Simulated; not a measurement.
# NiTe2: single point

Aim: for NiTe2, 5 runs in a chain (single point).

Computed with an electronic-structure code (DFT PBEsol, spin-orbit coupling, plane waves, PAW, unless a step's input says otherwise).

**1. The system as given**

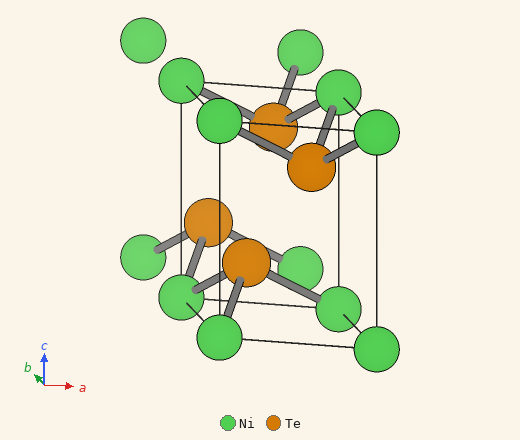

Start, viewed slightly off an axis; nickel green, tellurium orange. 1×2×1 cells are drawn. Atoms on the faces are drawn again on the opposite ones.

Structure file:

```xyz
3
Lattice="3.8550 0.0000 0.0000 -1.9275 3.3385 0.0000 0.0000 0.0000 5.2659" Properties=species:S:1:pos:R:3 pbc="T T T"
Ni    0.0000    0.0000    0.0000
Te    0.0000    2.2257    1.2638
Te    1.9275    1.1128    4.0021
```

**2. Single point: NiTe2**

Contents of input.yaml:

```yaml
crystal:
  lattice:
    - [3.855, 0.0, 0.0]
    - [-1.9275, 3.3385279316, 0.0]
    - [0.0, 0.0, 5.2659]
  atoms:
    - { symbol: Ni, position: [0.0, 0.0, 0.0] }
    - { symbol: Te, position: [0.3333333333, 0.6666666667, 0.24] }
    - { symbol: Te, position: [0.6666666667, 0.3333333333, 0.76] }
scf:
  occupations: { method: gaussian, width: 0.03 }
output: {}
hamiltonian:
  xc: pbesol
kpoints:
  mp_grid: { grid: [15, 15, 12] }
magnetization:
  noncollinear: true
  spin_orbit: true
```

Run with:

```sh
dft run input.yaml --threads 4 --pin off --max-ram 12288MiB --backend cpu --events-out ev --progress --plain --runs-dir out
```

The log of the run:

```text
Warning: RAYON_NUM_THREADS=4 ignored (pool sized by the plan → 4); use --threads N
Engine: dft, aarch64-unknown-linux-gnu
Pseudopotentials: kind: paw_fr
Pseudopotential: Ni, paw_fr, valence charge 18, recommended cutoff 420 eV (normal), Ni.paw#standard-fr
Pseudopotential: Te, paw_fr, valence charge 16, recommended cutoff 420 eV (normal), Te.paw#standard-fr
Functional definition: PBEsol
  exchange = pbesol_x
  correlation = pbesol_c
non-collinear run that drives no moment, with spin-orbit: no starting moment large enough to seed its density (crystal.atoms[].spin), no starting occupations that ask for one, no magnetisation constraint and no magnetic field, so the semilocal B_xc is pinned to zero
Crystal: 3 atoms, lattice volume = 67.772 Å³
Basis set: ecut = 420 eV, 1325 PW (Γ)
Bands: 60, of which v1, the nominal top of the filled ones, is band 50 counted from 1 (49 counted from 0)
Symmetry: 12 space group operations + 12 with time reversal
Magnetic group: BNS 164.86 (UNI 1316), of the structure as read, at distance tolerance 4.1e-5 Å
k-points: 284 of 2700
Projection manifold: j_resolved (fully-relativistic pseudo-atomic orbitals)
Non-local potential: Ni, projectors of the file, l = 0: 3, l = 1: 4, l = 2: 6, l = 3: 2
Non-local potential: Te, projectors of the file, l = 0: 2, l = 1: 4, l = 2: 4, l = 3: 4
PAW form: soft (Blöchl's): semilocal exchange-correlation on the pseudo side does not see the compensation charge
PAW frozen core: Ni, regenerated for the run's functional, and the local potential with it (the file was generated under x = pbe(κ = 0.804, μ = 0.2195149727645171), c = pbe(β = 0.06672455060314922))
PAW frozen core: Te, regenerated for the run's functional, and the local potential with it (the file was generated under x = pbe(κ = 0.804, μ = 0.2195149727645171), c = pbe(β = 0.06672455060314922))
PAW one-centre angular grid: Ni, 590 points (default); XC on 64 Gauss nodes
PAW one-centre angular grid: Te, 590 points (default); XC on 64 Gauss nodes
Initial density: superposition of atomic densities (chi_scale 0.1, normalization cell, long waves kept (reshape's long-wave potential 0.01 eV rms))
Initial wavefunctions: pseudopotential atomic-orbital guess
Functional: x = pbesol(κ = 0.804, μ = 0.12345679012345678), c = pbesol(β = 0.046)
SCF iter   1: F=—  HF=-19618.181097 eV  |F-HF|=—  |Δ(HF+E_count)|=         —  Δρ=1.86e-1  dr2=2.48e1  dr2_m=0.00e0 (ungated)  ethr=3.10e-3  |M|=0.00e0 ∫|m|=0.00e0 μB  |m|>n=0.0e0 m-floor=0.0e0 τ_xc=0.0e0  β_m=0.30  ⟨swp⟩=9.4  Hψ=44401  notcnv=0
preconditioner: auto → Kerker (q_TF=auto, 2.593 Å⁻¹)  [metal: Δε(μ)=0.003 eV  Ē_g=9.520 eV  σ=0.030 eV  W_gap=0.06  n_scr=22 (ndim 8)  ℏωp=21.2 eV  f_vac=0.006  D(μ)=2.21/eV (n_scr^D=22)]
spin=Noncollinear: Kerker preconditioning applied to the charge; magnetization (m_x, m_y, m_z) channels mix plain (no charge-response kernel on spin).
SCF iter   2: F=—  HF=-19615.338090 eV  |F-HF|=—  |Δ(HF+E_count)|=    2.84e0  Δρ=6.41e-2  dr2=1.87e0  dr2_m=0.00e0 (ungated)  ethr=3.10e-3  |M|=0.00e0 ∫|m|=0.00e0 μB  |m|>n=0.0e0 m-floor=0.0e0 τ_xc=0.0e0  β_m=0.28  ⟨swp⟩=3.2  Hψ=19524  notcnv=0  defer=1388
SCF iter   3: F=—  HF=-19614.927269 eV  |F-HF|=—  |Δ(HF+E_count)|=   4.11e-1  Δρ=3.55e-2  dr2=2.38e0  dr2_m=0.00e0 (ungated)  ethr=3.10e-3  |M|=0.00e0 ∫|m|=0.00e0 μB  |m|>n=0.0e0 m-floor=0.0e0 τ_xc=0.0e0  β_m=0.45  ⟨swp⟩=2.0  Hψ=12697  notcnv=0  defer=1418
SCF iter   4: F=—  HF=-19614.523055 eV  |F-HF|=—  |Δ(HF+E_count)|=   4.04e-1  Δρ=6.39e-2  dr2=1.67e0  dr2_m=0.00e0 (ungated)  ethr=3.10e-3  |M|=0.00e0 ∫|m|=0.00e0 μB  |m|>n=0.0e0 m-floor=0.0e0 τ_xc=0.0e0  β_m=0.72  ⟨swp⟩=3.0  Hψ=11658  notcnv=0  defer=1418
SCF iter   5: F=—  HF=-19614.447195 eV  |F-HF|=—  |Δ(HF+E_count)|=   7.59e-2  Δρ=1.60e-2  dr2=1.27e-1  dr2_m=0.00e0 (ungated)  ethr=3.10e-3  |M|=0.00e0 ∫|m|=0.00e0 μB  |m|>n=0.0e0 m-floor=0.0e0 τ_xc=0.0e0  β_m=0.63  ⟨swp⟩=2.0  Hψ=10593  notcnv=0  defer=1436
SCF iter   6: F=—  HF=-19614.456329 eV  |F-HF|=—  |Δ(HF+E_count)|=   9.13e-3  Δρ=2.49e-2  dr2=5.88e-1  dr2_m=0.00e0 (ungated)  ethr=2.55e-4  |M|=0.00e0 ∫|m|=0.00e0 μB  |m|>n=0.0e0 m-floor=0.0e0 τ_xc=0.0e0  β_m=0.63  ⟨swp⟩=2.0  Hψ=15283  notcnv=0  defer=1436
SCF iter   7: F=—  HF=-19614.412152 eV  |F-HF|=—  |Δ(HF+E_count)|=   4.42e-2  Δρ=1.79e-2  dr2=2.76e-1  dr2_m=0.00e0 (ungated)  ethr=2.55e-4  |M|=0.00e0 ∫|m|=0.00e0 μB  |m|>n=0.0e0 m-floor=0.0e0 τ_xc=0.0e0  β_m=0.56  ⟨swp⟩=2.0  Hψ=10531  notcnv=0  defer=1426
SCF iter   8: F=—  HF=-19614.382216 eV  |F-HF|=—  |Δ(HF+E_count)|=   2.99e-2  Δρ=2.98e-3  dr2=9.59e-3  dr2_m=0.00e0 (ungated)  ethr=2.55e-4  |M|=0.00e0 ∫|m|=0.00e0 μB  |m|>n=0.0e0 m-floor=0.0e0 τ_xc=0.0e0  β_m=0.77  ⟨swp⟩=2.0  Hψ=9824  notcnv=0  defer=1426
SCF iter   9: F=—  HF=-19614.381203 eV  |F-HF|=—  |Δ(HF+E_count)|=   1.01e-3  Δρ=8.36e-4  dr2=5.61e-4  dr2_m=0.00e0 (ungated)  ethr=1.92e-5  |M|=0.00e0 ∫|m|=0.00e0 μB  |m|>n=0.0e0 m-floor=0.0e0 τ_xc=0.0e0  β_m=0.89  ⟨swp⟩=2.0  Hψ=9891  notcnv=0  defer=1428
SCF iter  10: F=—  HF=-19614.381169 eV  |F-HF|=—  |Δ(HF+E_count)|=   3.40e-5  Δρ=1.29e-4  dr2=1.78e-5  dr2_m=0.00e0 (ungated)  ethr=1.12e-6  |M|=0.00e0 ∫|m|=0.00e0 μB  |m|>n=0.0e0 m-floor=0.0e0 τ_xc=0.0e0  β_m=0.94  ⟨swp⟩=1.7  Hψ=8383  notcnv=0  defer=1428
SCF iter  11: F=—  HF=-19614.381168 eV  |F-HF|=—  |Δ(HF+E_count)|=   1.15e-6  Δρ=1.97e-5  dr2=4.25e-7  dr2_m=0.00e0 (ungated)  ethr=3.56e-8  |M|=0.00e0 ∫|m|=0.00e0 μB  |m|>n=0.0e0 m-floor=0.0e0 τ_xc=0.0e0  β_m=0.97  ⟨swp⟩=2.0  Hψ=10052  notcnv=0  defer=1428
SCF iter  12: F=—  HF=-19614.381168 eV  |F-HF|=—  |Δ(HF+E_count)|=   6.43e-8  Δρ=1.60e-5  dr2=1.55e-7  dr2_m=0.00e0 (ungated)  ethr=2.00e-10  |M|=0.00e0 ∫|m|=0.00e0 μB  |m|>n=0.0e0 m-floor=0.0e0 τ_xc=0.0e0  β_m=0.94  ⟨swp⟩=3.0  Hψ=19828  notcnv=0
SCF iter  13: F=-19614.381168 eV  HF=-19614.381168 eV  |F-HF|=1.76e-8  |Δ(HF+E_count)|=   9.42e-9  Δρ=5.65e-6  dr2=1.91e-8  dr2_m=0.00e0 (ungated)  ethr=2.00e-10  |M|=0.00e0 ∫|m|=0.00e0 μB  |m|>n=0.0e0 m-floor=0.0e0 τ_xc=0.0e0  ⟨swp⟩=2.0  Hψ=16744  notcnv=0
SCF 1 converged in 13 iterations: F = -19614.381168 eV  dr2 = 1.91e-8
SCF converged after 13 iterations
Magnetization: |M| = 0.0000 μB,  M = (+0.0000, +0.0000, +0.0000) μB
Absolute magnetization: 0.0000 μB (∫|m|)
  site 0: m = (+0.0000, +0.0000, +0.0000) μB, |m| = 0.0000 μB  (R = 1.06 Å)
  site 1: m = (+0.0000, +0.0000, +0.0000) μB, |m| = 0.0000 μB  (R = 1.06 Å)
  site 2: m = (+0.0000, +0.0000, +0.0000) μB, |m| = 0.0000 μB  (R = 1.06 Å)
Free energy (F): -19614.381168 eV
Harris-Foulkes:  -19614.381168 eV  (|F-HF|=1.76e-8)
Internal energy: -19614.380390 eV  (E = F + TS)
E sigma→0 (E₀):  -19614.380779 eV
Entropy (-TS):   -0.000777 eV (-0.259 meV/atom)
Fermi energy:    12.375046 eV
--- Per-component energies (eV) ---
  E_band       = -816.322648
  E_kinetic    = 648.690613
  E_local      = -7135.890927  (includes V_loc(G=0)·N_el)
  E_nonlocal   = 23.981886
  E_hartree    = 3627.949087
  E_xc         = -332.820071
  E_vxc        = -319.672543  (∫ρ·V_xc dr)
  E_paw        = -10773.230875  (= ΣΔE_a)
  E_vpaw       = -1289.321353  (= ΣTr[D̂ρ^β])
  E_aug_tail   = 0.000091  (compensation charges beyond the density's cutoff)
  E_ewald      = -5674.015438
  E_core_change = 0.955242  (= ΣΔE_core)
  E_smearing   = -0.000777  (= −TS)
  E_closure    = 0.000000  (closes the sum)
  Σ components = -19614.381168   (vs F -19614.381168, Δ=0.00e0)
```

Wall time 58 s (4 threads of Arm Neoverse V1, shared host); peak memory 1.8 GiB.

**3. Single point**

input.yaml: that of step 2 with these lines changed.

```diff
@@ -7,4 +7,4 @@
     - { symbol: Ni, position: [0.0, 0.0, 0.0] }
-    - { symbol: Te, position: [0.3333333333, 0.6666666667, 0.24] }
-    - { symbol: Te, position: [0.6666666667, 0.3333333333, 0.76] }
+    - { symbol: Te, position: [0.3333333333, 0.6666666667, 0.25] }
+    - { symbol: Te, position: [0.6666666667, 0.3333333333, 0.75] }
 scf:
```

Run with:

```sh
dft run input.yaml --threads 4 --pin off --max-ram 12288MiB --backend cpu --events-out ev --progress --plain --runs-dir out
```

The log of the run:

```text
Warning: RAYON_NUM_THREADS=4 ignored (pool sized by the plan → 4); use --threads N
[... 7 set-up lines as earlier in the session ...]
non-collinear run that drives no moment, with spin-orbit: no starting moment large enough to seed its density (crystal.atoms[].spin), no starting occupations that ask for one, no magnetisation constraint and no magnetic field, so the semilocal B_xc is pinned to zero
Crystal: 3 atoms, lattice volume = 67.772 Å³
Basis set: ecut = 420 eV, 1325 PW (Γ)
Bands: 60, of which v1, the nominal top of the filled ones, is band 50 counted from 1 (49 counted from 0)
[... 1 set-up line as earlier in the session ...]
Magnetic group: BNS 164.86 (UNI 1316), of the structure as read, at distance tolerance 4.1e-5 Å
k-points: 284 of 2700
Projection manifold: j_resolved (fully-relativistic pseudo-atomic orbitals)
[... 10 set-up lines as earlier in the session ...]
SCF iter   1: F=—  HF=-19618.268552 eV  |F-HF|=—  |Δ(HF+E_count)|=         —  Δρ=1.89e-1  dr2=2.56e1  dr2_m=0.00e0 (ungated)  ethr=3.10e-3  |M|=0.00e0 ∫|m|=0.00e0 μB  |m|>n=0.0e0 m-floor=0.0e0 τ_xc=0.0e0  β_m=0.30  ⟨swp⟩=9.4  Hψ=44181  notcnv=0  defer=6
preconditioner: auto → Kerker (q_TF=auto, 2.593 Å⁻¹)  [metal: Δε(μ)=0.001 eV  Ē_g=9.429 eV  σ=0.030 eV  W_gap=0.02  n_scr=22 (ndim 8)  ℏωp=21.2 eV  f_vac=0.003  D(μ)=1.46/eV (n_scr^D=8)]
spin=Noncollinear: Kerker preconditioning applied to the charge; magnetization (m_x, m_y, m_z) channels mix plain (no charge-response kernel on spin).
SCF iter   2: F=—  HF=-19615.351414 eV  |F-HF|=—  |Δ(HF+E_count)|=    2.92e0  Δρ=6.59e-2  dr2=1.90e0  dr2_m=0.00e0 (ungated)  ethr=3.10e-3  |M|=0.00e0 ∫|m|=0.00e0 μB  |m|>n=0.0e0 m-floor=0.0e0 τ_xc=0.0e0  β_m=0.28  ⟨swp⟩=3.1  Hψ=19559  notcnv=0  defer=1396
SCF iter   3: F=—  HF=-19614.937046 eV  |F-HF|=—  |Δ(HF+E_count)|=   4.14e-1  Δρ=3.61e-2  dr2=2.48e0  dr2_m=0.00e0 (ungated)  ethr=3.10e-3  |M|=0.00e0 ∫|m|=0.00e0 μB  |m|>n=0.0e0 m-floor=0.0e0 τ_xc=0.0e0  β_m=0.44  ⟨swp⟩=2.0  Hψ=12708  notcnv=0  defer=1420
SCF iter   4: F=—  HF=-19614.541270 eV  |F-HF|=—  |Δ(HF+E_count)|=   3.96e-1  Δρ=6.67e-2  dr2=1.81e0  dr2_m=0.00e0 (ungated)  ethr=3.10e-3  |M|=0.00e0 ∫|m|=0.00e0 μB  |m|>n=0.0e0 m-floor=0.0e0 τ_xc=0.0e0  β_m=0.72  ⟨swp⟩=2.9  Hψ=11590  notcnv=0  defer=1416
SCF iter   5: F=—  HF=-19614.458643 eV  |F-HF|=—  |Δ(HF+E_count)|=   8.26e-2  Δρ=2.09e-2  dr2=1.61e-1  dr2_m=0.00e0 (ungated)  ethr=3.10e-3  |M|=0.00e0 ∫|m|=0.00e0 μB  |m|>n=0.0e0 m-floor=0.0e0 τ_xc=0.0e0  β_m=0.64  ⟨swp⟩=2.0  Hψ=10574  notcnv=0  defer=1430
SCF iter   6: F=—  HF=-19614.461138 eV  |F-HF|=—  |Δ(HF+E_count)|=   2.49e-3  Δρ=2.51e-2  dr2=6.00e-1  dr2_m=0.00e0 (ungated)  ethr=3.21e-4  |M|=0.00e0 ∫|m|=0.00e0 μB  |m|>n=0.0e0 m-floor=0.0e0 τ_xc=0.0e0  β_m=0.82  ⟨swp⟩=2.0  Hψ=15283  notcnv=0  defer=1440  recentre
SCF iter   7: F=—  HF=-19614.418990 eV  |F-HF|=—  |Δ(HF+E_count)|=   4.21e-2  Δρ=1.06e-2  dr2=5.78e-2  dr2_m=0.00e0 (ungated)  ethr=3.21e-4  |M|=0.00e0 ∫|m|=0.00e0 μB  |m|>n=0.0e0 m-floor=0.0e0 τ_xc=0.0e0  β_m=0.62  ⟨swp⟩=2.2  Hψ=11894  notcnv=0  defer=1426
SCF iter   8: F=—  HF=-19614.391742 eV  |F-HF|=—  |Δ(HF+E_count)|=   2.72e-2  Δρ=4.05e-3  dr2=8.84e-3  dr2_m=0.00e0 (ungated)  ethr=1.16e-4  |M|=0.00e0 ∫|m|=0.00e0 μB  |m|>n=0.0e0 m-floor=0.0e0 τ_xc=0.0e0  β_m=0.81  ⟨swp⟩=2.2  Hψ=11629  notcnv=0  defer=1426
SCF iter   9: F=—  HF=-19614.387320 eV  |F-HF|=—  |Δ(HF+E_count)|=   4.42e-3  Δρ=6.57e-4  dr2=2.86e-4  dr2_m=0.00e0 (ungated)  ethr=1.77e-5  |M|=0.00e0 ∫|m|=0.00e0 μB  |m|>n=0.0e0 m-floor=0.0e0 τ_xc=0.0e0  β_m=0.91  ⟨swp⟩=2.0  Hψ=15330  notcnv=0  defer=1426
SCF iter  10: F=—  HF=-19614.387184 eV  |F-HF|=—  |Δ(HF+E_count)|=   1.36e-4  Δρ=8.10e-5  dr2=5.97e-6  dr2_m=0.00e0 (ungated)  ethr=5.72e-7  |M|=0.00e0 ∫|m|=0.00e0 μB  |m|>n=0.0e0 m-floor=0.0e0 τ_xc=0.0e0  β_m=0.95  ⟨swp⟩=2.0  Hψ=14977  notcnv=0  defer=1426
SCF iter  11: F=—  HF=-19614.387183 eV  |F-HF|=—  |Δ(HF+E_count)|=   9.55e-7  Δρ=2.83e-5  dr2=5.70e-7  dr2_m=0.00e0 (ungated)  ethr=1.19e-8  |M|=0.00e0 ∫|m|=0.00e0 μB  |m|>n=0.0e0 m-floor=0.0e0 τ_xc=0.0e0  β_m=0.98  ⟨swp⟩=2.0  Hψ=10432  notcnv=0  defer=1426
SCF iter  12: F=—  HF=-19614.387183 eV  |F-HF|=—  |Δ(HF+E_count)|=  8.37e-10  Δρ=1.39e-5  dr2=1.21e-7  dr2_m=0.00e0 (ungated)  ethr=2.00e-10  |M|=0.00e0 ∫|m|=0.00e0 μB  |m|>n=0.0e0 m-floor=0.0e0 τ_xc=0.0e0  β_m=0.99  ⟨swp⟩=3.0  Hψ=23817  notcnv=0
SCF iter  13: F=-19614.387183 eV  HF=-19614.387183 eV  |F-HF|=2.62e-8  |Δ(HF+E_count)|=   2.12e-9  Δρ=8.00e-6  dr2=2.98e-8  dr2_m=0.00e0 (ungated)  ethr=2.00e-10  |M|=0.00e0 ∫|m|=0.00e0 μB  |m|>n=0.0e0 m-floor=0.0e0 τ_xc=0.0e0  ⟨swp⟩=2.0  Hψ=16735  notcnv=0
SCF 1 converged in 13 iterations: F = -19614.387183 eV  dr2 = 2.98e-8
SCF converged after 13 iterations
Magnetization: |M| = 0.0000 μB,  M = (+0.0000, +0.0000, +0.0000) μB
Absolute magnetization: 0.0000 μB (∫|m|)
  site 0: m = (+0.0000, +0.0000, +0.0000) μB, |m| = 0.0000 μB  (R = 1.07 Å)
  site 1: m = (+0.0000, +0.0000, +0.0000) μB, |m| = 0.0000 μB  (R = 1.07 Å)
  site 2: m = (+0.0000, +0.0000, +0.0000) μB, |m| = 0.0000 μB  (R = 1.07 Å)
Free energy (F): -19614.387183 eV
Harris-Foulkes:  -19614.387183 eV  (|F-HF|=2.62e-8)
Internal energy: -19614.386405 eV  (E = F + TS)
E sigma→0 (E₀):  -19614.386794 eV
Entropy (-TS):   -0.000778 eV (-0.259 meV/atom)
Fermi energy:    12.316738 eV
--- Per-component energies (eV) ---
  E_band       = -814.340782
  E_kinetic    = 647.610275
  E_local      = -7000.196231  (includes V_loc(G=0)·N_el)
  E_nonlocal   = 24.359347
  E_hartree    = 3561.404619
  E_xc         = -332.293781
  E_vxc        = -318.979020  (∫ρ·V_xc dr)
  E_paw        = -10773.538037  (= ΣΔE_a)
  E_vpaw       = -1289.933171  (= ΣTr[D̂ρ^β])
  E_aug_tail   = 0.000180  (compensation charges beyond the density's cutoff)
  E_ewald      = -5742.688018
  E_core_change = 0.955242  (= ΣΔE_core)
  E_smearing   = -0.000778  (= −TS)
  E_closure    = -0.000000  (closes the sum)
  Σ components = -19614.387183   (vs F -19614.387183, Δ=0.00e0)
```

It took 60 s on 4 threads of Arm Neoverse V1, shared host; peak memory 1.8 GiB.

(Part 1 of 2 ends here.)
